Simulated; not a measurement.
# States layer by layer in 2H-WSSe under honeycomb AlN

The density of states of 2H-WSSe under honeycomb AlN, projected onto the atoms of each layer (PBE-D3(BJ), 18 × 18 k-points in the plane). Symbols along the top name the layers, the dashed line is the valence edge. The brightest or darkest 1 % of values share one colour.

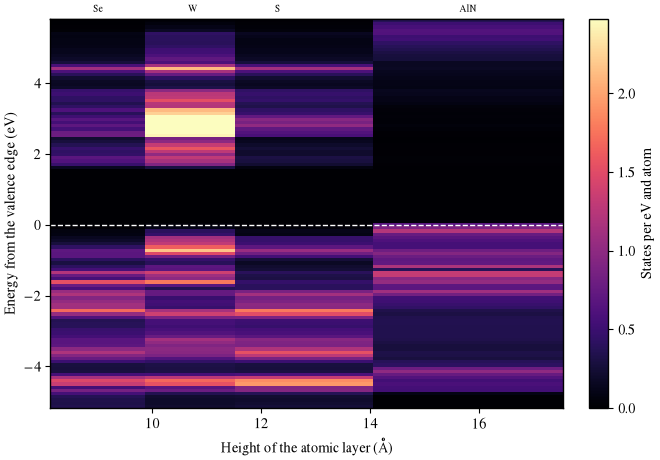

On this mesh of k-points the gap is 1.54 eV, and no layer has states in it. In the top 1 eV of the valence band the W layer at 10.7 Å has the most states per atom (0.93 per eV), in the lowest 1 eV of the conduction band the W layer at 10.7 Å (1.09). Spin–orbit coupling is left out. Both sheets share one cell in the plane, so at least one of them is strained.

Values given without a source come from calculations.

Cost of the run (SCF, bands and DOS, PBE-D3(BJ), AlWSeSN, 5 atoms, k-mesh 18×18×1, cutoff 420 eV): 25 s of wall time on 2 threads of Arm Neoverse V1, shared host.
